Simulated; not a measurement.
System: Hf2NO2 (slab), 5 atoms in the cell, M2XT2-hcp type, in a field of 0.35 V/Å along the normal.

```yaml
crystal:
  lattice:
    - [3.12922, 0.00000, 0.00000]
    - [-1.56461, 2.70999, 0.00000]
    - [0.00000, 0.00000, 34.00000]
  atoms:
    - { symbol: Hf, position: [0.33333, 0.66667, 0.54183] }
    - { symbol: Hf, position: [0.66667, 0.33333, 0.45817] }
    - { symbol: N, position: [0.00000, 0.00000, 0.50000] }
    - { symbol: O, position: [0.00000, 0.00000, 0.57400] }
    - { symbol: O, position: [0.00000, 0.00000, 0.42600] }
```

Level of theory: DFT PBE+D3(BJ), scalar-relativistic, plane waves, PAW, no spin polarisation, 12×12×1 k mesh, Gaussian smearing of 0.1 eV.

Predict the main features of the band structure. The path is Γ–M–K–Γ.

A metal: 1 band crosses the Fermi level along this path. Bands cross the Fermi level on every line of the path. At Γ the nearest levels lie 1.79 eV below and 1.85 eV above the Fermi level.

The electron count is odd and the run has no spin polarisation, so a magnetic state may lie lower. Spin-orbit coupling is left out, which matters for Hf.

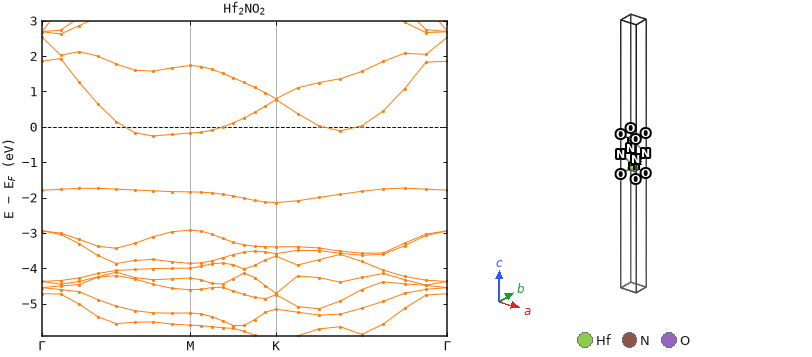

Band structure, beside the structure. Energies are counted from the Fermi level.

Time and hardware: the PBE+D3(BJ) single point behind this (5 atoms in its input) needed 51 s of wall time on one thread of Arm Neoverse V2, with a peak memory of 0.57 GiB. Command: `dft run input.yaml --threads 1 --pin off --max-ram 2560MiB --backend cpu --events-out ev --progress --plain --runs-dir out`. The host was shared, so the time is rough. The program was a development build.
